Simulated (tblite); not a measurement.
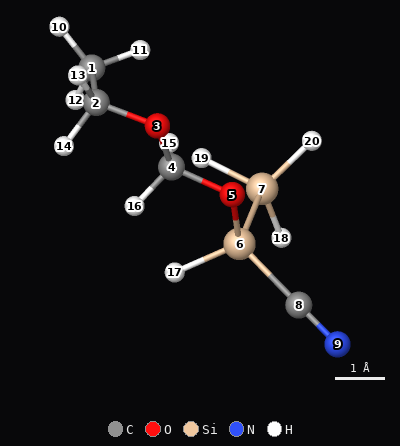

Fig. 1: The input geometry (ball-and-stick view, seen at an oblique angle; atoms are numbered from 1 in the order of the input).

**C4H11NO2Si2: geometry relaxation**

- system: C4H11NO2Si2, SMILES CCOCO[Si@@H]([SiH3])C#N
- method: GFN2-xTB geometry optimisation, gas phase (tblite 0.8.0)

It belongs to a series of runs on one base structure; here: H on C replaced by OC2H5.

Input file:
```
{"job": {"kind": "relax", "xc": "GFN2-xTB", "basis": "xTB"}, "charge": 0, "multiplicity": 1}
C      2.690600     0.537000     0.003800
C      2.589800    -0.922900     0.255200
O      1.508600    -1.456500    -0.406200
C      0.374300    -0.815300     0.044800
O     -0.803400    -1.263900    -0.540400
Si    -2.075600    -0.354900     0.166500
Si    -2.246600     1.700600    -0.722900
C     -3.617900    -1.278200     0.027200
N     -4.614100    -1.883000    -0.073300
H      3.755800     0.798200    -0.060900
H      2.198700     0.775200    -0.964000
H      2.160100     1.150400     0.786100
H      3.521700    -1.486000     0.077200
H      2.387200    -1.083100     1.354800
H      0.405300     0.280800    -0.129100
H      0.305000    -0.948400     1.152400
H     -1.701600    -0.125000     1.592200
H     -3.544200     2.221200    -0.251100
H     -1.147900     2.491000    -0.143000
H     -2.150900     1.673300    -2.172300
```

The first line tells a small driver script what to run in tblite; the rest is the geometry in Å.

Launch command:
```bash
OMP_NUM_THREADS=1 python <driver script> task.json out
```

Output:
```
step      E/eV     max force
  0    -778.97941    4.247
  1    -778.81329   12.906
  2    -779.27283    1.199
  3    -779.32288    0.795
  4    -779.38641    0.623
  5    -779.46793    0.932
  6    -779.51585    0.590
  7    -779.54497    0.409
  8    -779.57442    0.589
  9    -779.60743    0.742
 10    -779.63866    0.511
 11    -779.66444    0.401
 12    -779.68990    0.464
 13    -779.71820    0.678
 14    -779.74452    0.565
 15    -779.76450    0.276
 16    -779.77931    0.252
 17    -779.79373    0.457
 18    -779.81159    0.521
 19    -779.83292    0.475
 20    -779.85590    0.393
 21    -779.87811    0.347
 22    -779.89702    0.387
 23    -779.91191    0.382
 24    -779.92438    0.349
 25    -779.93639    0.240
 26    -779.94868    0.338
 27    -779.96021    0.482
 28    -779.96993    0.443
 29    -779.97754    0.229
 30    -779.98411    0.171
 31    -779.99211    0.274
 32    -780.00188    0.254
 33    -780.00982    0.229
 34    -780.01510    0.199
 35    -780.01995    0.345
 36    -780.02556    0.278
 37    -780.03242    0.370
 38    -780.04317    0.302
 39    -780.04920    0.479
 40    -780.05319    0.370
 41    -780.05540    0.285
 42    -780.05751    0.141
 43    -780.06089    0.113
 44    -780.06290    0.111
 45    -780.06491    0.090
 46    -780.06644    0.082
 47    -780.06842    0.090
 48    -780.07027    0.106
 49    -780.07219    0.108
 50    -780.07416    0.123
 51    -780.07611    0.137
 52    -780.07772    0.076
 53    -780.07866    0.235
 54    -780.07942    0.056
 55    -780.07990    0.049
 56    -780.08047    0.073
 57    -780.08112    0.095
 58    -780.08193    0.082
 59    -780.08269    0.071
 60    -780.08342    0.055
 61    -780.08411    0.074
 62    -780.08481    0.080
 63    -780.08544    0.061
 64    -780.08602    0.050
 65    -780.08664    0.109
 66    -780.08762    0.114
 67    -780.08920    0.132
 68    -780.09174    0.110
 69    -780.09364    0.101
 70    -780.09567    0.102
 71    -780.09393    0.243
 72    -780.09783    0.131
 73    -780.09892    0.080
 74    -780.10122    0.077
 75    -780.10299    0.106
 76    -780.10459    0.139
 77    -780.10599    0.159
 78    -780.10822    0.315
 79    -780.11154    0.182
 80    -780.11574    0.381
 81    -780.11821    0.452
 82    -780.12132    0.190
 83    -780.12391    0.129
 84    -780.12890    0.192
 85    -780.13471    0.189
 86    -780.14283    0.194
 87    -780.12961    0.531
 88    -780.15318    0.157
 89    -780.15745    0.158
 90    -780.17155    0.412
 91    -780.17995    0.407
 92    -780.20148    0.319
 93    -780.21120    0.321
 94    -780.21897    0.197
 95    -780.22289    0.259
 96    -780.22988    0.148
 97    -780.23641    0.141
 98    -780.24617    0.188
 99    -780.25413    0.190
100    -780.26025    0.451
101    -780.26543    0.181
102    -780.27040    0.302
103    -780.27545    0.489
104    -780.28002    0.160
105    -780.28306    0.216
106    -780.28617    0.355
107    -780.28897    0.281
108    -780.29261    0.259
109    -780.29622    0.264
110    -780.29975    0.232
111    -780.30388    0.284
112    -780.30835    0.212
113    -780.31151    0.492
114    -780.31543    0.262
115    -780.31834    0.174
116    -780.32102    0.222
117    -780.32334    0.171
118    -780.32668    0.174
119    -780.32937    0.121
120    -780.33110    0.220
121    -780.33263    0.242
122    -780.33452    0.133
123    -780.33824    0.140
124    -780.34090    0.165
125    -780.34381    0.156
126    -780.34689    0.128
127    -780.35024    0.154
128    -780.35308    0.444
129    -780.35526    0.210
130    -780.35684    0.119
131    -780.35778    0.122
132    -780.35869    0.125
133    -780.36007    0.092
134    -780.36140    0.077
135    -780.36255    0.078
136    -780.36345    0.063
137    -780.36433    0.070
138    -780.36523    0.074
139    -780.36622    0.075
140    -780.36703    0.080
141    -780.36778    0.078
142    -780.36846    0.067
143    -780.36915    0.065
144    -780.36977    0.060
145    -780.37032    0.049
146    -780.37078    0.060
147    -780.37118    0.052
148    -780.37149    0.038
149    -780.37173    0.040
150    -780.37195    0.048
151    -780.37225    0.047
152    -780.37271    0.057
153    -780.37333    0.072
154    -780.37394    0.064
155    -780.37446    0.072
156    -780.37487    0.058
157    -780.37522    0.045
158    -780.37553    0.034
159    -780.37582    0.036
160    -780.37608    0.042
161    -780.37635    0.058
162    -780.37663    0.067
163    -780.37693    0.056
164    -780.37719    0.037
165    -780.37742    0.040
166    -780.37765    0.040
167    -780.37790    0.038
168    -780.37822    0.038
169    -780.37858    0.048
170    -780.37889    0.039
171    -780.37910    0.036
172    -780.37921    0.028
173    -780.37931    0.024
174    -780.37939    0.023
175    -780.37947    0.022
176    -780.37954    0.021
177    -780.37962    0.019
178    -780.37970    0.018
179    -780.37980    0.021
180    -780.37991    0.026
181    -780.38005    0.030
182    -780.38021    0.030
183    -780.38043    0.033
184    -780.38084    0.046
185    -780.37950    0.172
186    -780.38191    0.083
187    -780.38303    0.078
188    -780.35956    0.751
189    -780.38346    0.094
190    -780.38101    0.193
191    -780.38531    0.060
192    -780.38778    0.101
193    -780.37731    0.474
194    -780.38573    0.277
195    -780.37630    0.487
196    -780.39126    0.060
197    -780.39329    0.071
198    -780.39012    0.308
199    -780.39544    0.065
200    -780.39632    0.089
201    -780.39753    0.288
202    -780.39836    0.148
203    -780.39929    0.102
204    -780.40038    0.048
205    -780.40128    0.285
206    -780.40239    0.055
207    -780.40336    0.113
208    -780.40424    0.065
209    -780.40454    0.098
210    -780.40536    0.217
211    -780.40602    0.107
212    -780.40682    0.062
213    -780.40738    0.075
214    -780.40811    0.052
215    -780.40876    0.164
216    -780.40920    0.072
217    -780.40954    0.050
218    -780.40998    0.042
219    -780.41027    0.046
220    -780.41074    0.074
221    -780.41105    0.070
222    -780.41131    0.067
223    -780.41152    0.029
224    -780.41173    0.030
225    -780.41194    0.037
226    -780.41218    0.054
227    -780.41241    0.039
228    -780.41263    0.051
229    -780.41284    0.037
230    -780.41307    0.042
231    -780.41336    0.042
232    -780.41368    0.043
233    -780.41404    0.042
234    -780.41446    0.042
235    -780.41492    0.056
236    -780.41537    0.074
237    -780.41582    0.081
238    -780.41632    0.073
239    -780.41697    0.055
240    -780.41774    0.061
241    -780.41848    0.061
242    -780.41908    0.053
243    -780.41943    0.055
244    -780.41985    0.046
245    -780.42018    0.042
246    -780.42073    0.042
247    -780.42114    0.070
248    -780.42181    0.109
249    -780.42254    0.123
250    -780.42343    0.113
251    -780.42422    0.073
252    -780.42478    0.074
253    -780.42500    0.094
254    -780.42533    0.036
255    -780.42552    0.024
256    -780.42571    0.039
257    -780.42578    0.057
258    -780.42586    0.039
259    -780.42594    0.020
260    -780.42599    0.021
261    -780.42609    0.023
262    -780.42617    0.022
263    -780.42624    0.020
264    -780.42630    0.017
265    -780.42637    0.016
266    -780.42645    0.019
267    -780.42652    0.017
268    -780.42658    0.015
269    -780.42662    0.016
270    -780.42667    0.015
271    -780.42672    0.014
272    -780.42676    0.013
273    -780.42679    0.014
274    -780.42681    0.011
275    -780.42683    0.012
276    -780.42687    0.015
277    -780.42690    0.012
278    -780.42693    0.011
279    -780.42696    0.010
280    -780.42699    0.011
281    -780.42702    0.010
282    -780.42704    0.007
```

Trajectory as extended XYZ (Å, eV, eV/Å), 5 of the 283 frames kept, from step=0 to step=282:
```
20
Properties=species:S:1:pos:R:3:forces:R:3 step=0 energy=-778.97941
C     2.6906    0.5370    0.0038    0.4150   1.9860  -0.2810
C     2.5898   -0.9229    0.2552    0.3950  -0.7950   2.0780
O     1.5086   -1.4565   -0.4062   -0.9290  -0.7510  -1.0150
C     0.3743   -0.8153    0.0448   -0.6880  -0.0440   0.1090
O    -0.8034   -1.2639   -0.5404   -0.8580   0.7800   1.1940
Si   -2.0756   -0.3549    0.1665    1.9730  -0.5340  -0.1170
Si   -2.2466    1.7006   -0.7229   -0.2150   0.6100  -0.1150
C    -3.6179   -1.2782    0.0272   -3.3100  -2.6460  -0.2780
N    -4.6141   -1.8830   -0.0733    2.3460   1.6190   0.2300
H     3.7558    0.7982   -0.0609   -0.4660   0.3450   0.1280
H     2.1987    0.7752   -0.9640    0.6060  -0.0820   0.4460
H     2.1601    1.1504    0.7861    0.8390  -0.5150  -0.6930
H     3.5217   -1.4860    0.0772   -0.5450   0.1290  -0.6080
H     2.3872   -1.0831    1.3548    0.2950   0.0680  -0.2570
H     0.4053    0.2808   -0.1291    0.1890  -0.2730  -0.0260
H     0.3050   -0.9484    1.1524    0.1600  -0.0630  -0.1570
H    -1.7016   -0.1250    1.5922   -0.3200  -0.4280  -0.1000
H    -3.5442    2.2212   -0.2511    0.2390   0.1420  -0.1970
H    -1.1479    2.4910   -0.1430   -0.1180   0.2200  -0.1540
H    -2.1509    1.6733   -2.1723   -0.0090   0.2320  -0.1880
20
Properties=species:S:1:pos:R:3:forces:R:3 step=70 energy=-780.09567
C     3.2115    0.3446   -0.1770   -0.0030   0.0070   0.0010
C     2.4110   -0.9546   -0.1188   -0.0180   0.0230  -0.0210
O     1.0236   -0.7299   -0.2749   -0.0200  -0.0600   0.0240
C     0.3328   -0.3254    0.8661   -0.0240  -0.0130  -0.0490
O    -0.9291   -0.8587    0.8189   -0.0470   0.0840   0.0340
Si   -2.4017   -0.2420    0.4887    0.0580   0.0400   0.0410
Si   -2.4972    1.6759   -0.8025   -0.0150  -0.0210   0.0240
C    -3.2445   -1.6628   -0.3876   -0.0130  -0.0500   0.0140
N    -3.8152   -2.4878   -0.9410    0.0230   0.0370   0.0100
H     4.2706    0.1470   -0.0289   -0.0510  -0.0250   0.0030
H     3.0728    0.8122   -1.1493    0.0050   0.0120   0.0420
H     2.8680    1.0342    0.5916    0.0560  -0.0130   0.0080
H     2.6889   -1.6040   -0.9542   -0.0110   0.0150   0.0410
H     2.5969   -1.4884    0.8262    0.0260   0.0470  -0.0590
H     0.2886    0.7807    0.9181   -0.0230  -0.0520   0.0340
H     0.8284   -0.7046    1.7808   -0.0090   0.0440  -0.0890
H    -3.0663   -0.1552    1.8019    0.0020  -0.0320  -0.0240
H    -3.8219    2.2879   -0.6477    0.0150  -0.0100  -0.0160
H    -1.5367    2.7092   -0.3822    0.0190  -0.0540  -0.0170
H    -2.2857    1.4326   -2.2310    0.0320   0.0220  -0.0010
20
Properties=species:S:1:pos:R:3:forces:R:3 step=141 energy=-780.36778
C     2.8259   -0.0462   -0.3472   -0.0160   0.0290  -0.0280
C     1.4882   -0.7680   -0.4718   -0.0060  -0.0200   0.0170
O     0.4041    0.0096    0.0029    0.0350   0.0370  -0.0040
C     0.3057    0.1594    1.3913    0.0130  -0.0140  -0.0090
O    -1.0094    0.0719    1.7630   -0.0160   0.0080   0.0170
Si   -2.1815   -0.1424    0.6277   -0.0170  -0.0290  -0.0120
Si   -2.2207    1.5533   -0.9384    0.0170  -0.0050   0.0490
C    -1.8573   -1.7949   -0.2084   -0.0040   0.0560   0.0370
N    -1.5510   -2.7656   -0.7352   -0.0130  -0.0640  -0.0430
H     3.6060   -0.6365   -0.8206   -0.0190   0.0110   0.0110
H     2.7653    0.9231   -0.8382    0.0270  -0.0320   0.0100
H     3.0878    0.1083    0.6977   -0.0010  -0.0050  -0.0140
H     1.2569   -0.9660   -1.5222   -0.0260   0.0400   0.0600
H     1.5156   -1.7258    0.0670    0.0060   0.0080  -0.0300
H     0.6970    1.1430    1.7035    0.0080  -0.0080  -0.0190
H     0.8753   -0.6306    1.9057    0.0140  -0.0070   0.0220
H    -3.2667   -0.3970    1.5774    0.0060   0.0140  -0.0270
H    -3.6049    1.9901   -1.1648   -0.0020  -0.0240  -0.0320
H    -1.5001    2.7409   -0.4581    0.0150  -0.0090  -0.0300
H    -1.6412    1.1842   -2.2343   -0.0220   0.0120   0.0260
20
Properties=species:S:1:pos:R:3:forces:R:3 step=212 energy=-780.40682
C     2.8034   -0.2968   -0.3481    0.0310  -0.0070   0.0130
C     1.2987   -0.2579   -0.5845    0.0090   0.0090   0.0260
O     0.6578    0.7501    0.1920   -0.0150   0.0450  -0.0180
C     0.3817    0.4135    1.5096    0.0140   0.0160  -0.0090
O    -0.7848   -0.3113    1.6563    0.0040   0.0010  -0.0070
Si   -2.0882   -0.3036    0.6631    0.0050  -0.0090  -0.0190
Si   -1.9754    1.3122   -0.9807    0.0010   0.0080   0.0290
C    -2.0691   -2.0125   -0.1216   -0.0090  -0.0610  -0.0030
N    -2.0384   -3.0417   -0.6272    0.0090   0.0610   0.0010
H     3.2630   -0.9951   -1.0412   -0.0110  -0.0350   0.0070
H     3.2259    0.6912   -0.5170   -0.0090  -0.0100   0.0290
H     3.0375   -0.6099    0.6676    0.0040   0.0120  -0.0300
H     1.0976    0.0241   -1.6188   -0.0160  -0.0140  -0.0420
H     0.8404   -1.2345   -0.3890    0.0140  -0.0170   0.0140
H     0.2835    1.3651    2.0512   -0.0050   0.0020  -0.0040
H     1.1931   -0.1741    1.9629   -0.0090   0.0030   0.0000
H    -3.1703   -0.3595    1.6450   -0.0100  -0.0120   0.0170
H    -3.3400    1.6323   -1.4233   -0.0090  -0.0010  -0.0020
H    -1.3691    2.5647   -0.5289   -0.0120   0.0090   0.0150
H    -1.2524    0.8543   -2.1705    0.0140   0.0020  -0.0170
20
Properties=species:S:1:pos:R:3:forces:R:3 step=282 energy=-780.42704
C     2.7789   -0.4168   -0.3400    0.0020  -0.0020   0.0010
C     1.2687   -0.3889   -0.5441    0.0010  -0.0040  -0.0010
O     0.6521    0.7237    0.1006    0.0000  -0.0060  -0.0040
C     0.3743    0.5457    1.4480    0.0010   0.0020  -0.0010
O    -0.7801   -0.1799    1.6770    0.0020  -0.0040  -0.0050
Si   -2.0489   -0.3184    0.6473   -0.0030   0.0010   0.0030
Si   -2.0791    1.3935   -0.9011    0.0020   0.0060   0.0030
C    -1.8238   -1.9543   -0.2565    0.0060   0.0010   0.0000
N    -1.6572   -2.9187   -0.8545   -0.0030   0.0010   0.0000
H     3.2058   -1.2245   -0.9275   -0.0020  -0.0020   0.0040
H     3.2143    0.5257   -0.6623   -0.0020   0.0020   0.0010
H     3.0326   -0.5783    0.7052    0.0000   0.0050   0.0010
H     1.0385   -0.2633   -1.6043   -0.0030   0.0030  -0.0020
H     0.8155   -1.3249   -0.1977   -0.0040   0.0010  -0.0010
H     0.2524    1.5542    1.8666   -0.0020   0.0030   0.0040
H     1.1938    0.0355    1.9744   -0.0010   0.0000   0.0000
H    -3.0949   -0.5864    1.6319    0.0040  -0.0030  -0.0020
H    -3.4630    1.6285   -1.3378    0.0030   0.0010   0.0010
H    -1.5941    2.6513   -0.3258    0.0020  -0.0020  -0.0030
H    -1.2908    1.1069   -2.1023   -0.0040  -0.0020  -0.0010
```

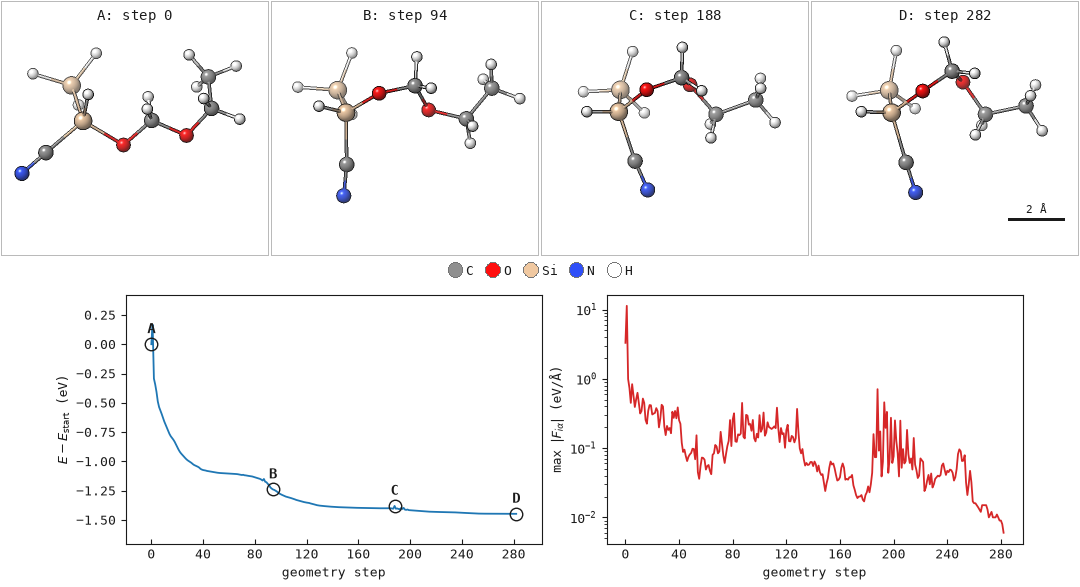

Fig. 2: Frames of the relaxation (ball-and-stick view, seen at a tilt) above the curves, on which the letters mark them (steps are counted from 0).

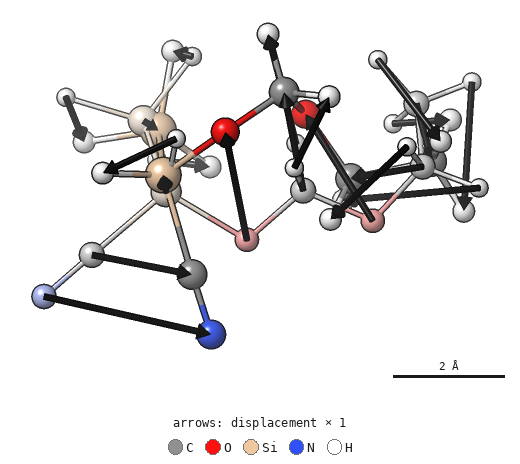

Fig. 3: Start (faint) and end (solid) with the displacements as black arrows, at true length (ball-and-stick view, seen at a tilt). The two geometries are laid on each other by the best rigid fit. The atom that moves furthest after the best rigid fit is H13 (3.25 Å). By element the largest moves are H 3.25 Å, N 3.13 Å, O 2.44 Å, C 1.92 Å, Si 0.46 Å. Among the contacts that change: Si6–C8 1.803 → 1.882 Å, O5–Si6 1.716 → 1.640 Å, Si6–Si7 2.246 → 2.308 Å, C2–O3 1.375 → 1.426 Å. Among the angles that change: Si7–Si6–H17 104.9° → 125.4°, C4–O5–Si6 106.5° → 125.9°, O5–Si6–H17 106.8° → 98.4°. The energy falls by 1.448 eV in 282 geometry steps. Largest force component: 3.3 eV/Å at the start, 0.006 eV/Å at the end. (Atoms are counted from 1 in the order of the input.)

Results in brief:

| quantity | value |
| --- | --- |
| outcome | converged |
| total energy | −780.4270 eV |
| hardware | 1 CPU thread, shared host |
| wall time | 11 s |
| peak memory | 0.18 GiB |

Hardware used: one thread of AMD EPYC. The machine was shared with other jobs.
